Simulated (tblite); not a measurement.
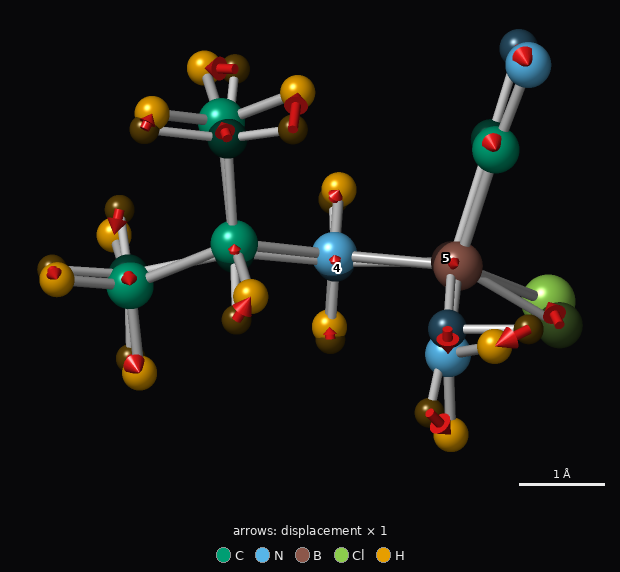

A relaxation of C4H11BClN3. The starting structure is drawn faded, the final one solid; red arrows show the displacements, at their true length. The two geometries are superimposed by the best rigid fit.

Style: ball-and-stick. Shown at a tilt.

Computed with tblite 0.8.0, GFN2-xTB geometry optimisation, gas phase. 

Describe the change and its energy.

The largest move after the best rigid fit is that of an H atom, 0.68 Å. By element the largest moves are H 0.68 Å, N 0.54 Å, Cl 0.45 Å, C 0.35 Å, B 0.11 Å. Among the contacts that change: B–N 1.567 → 1.660 Å, B–N 1.531 → 1.459 Å, B–Cl 1.869 → 1.922 Å, H–N 1.054 → 1.006 Å. Bond angles that change, for instance: N–B–Cl 108.8° → 98.5°, B–N–H 108.4° → 117.5°, B–N–H 108.4° → 117.5°. Over 145 geometry steps the energy falls by 10.9 kcal/mol. The run took 3.5 s on 1 thread of Intel(R) Xeon(R) Processor @ 2.50GHz, with other jobs on the host.
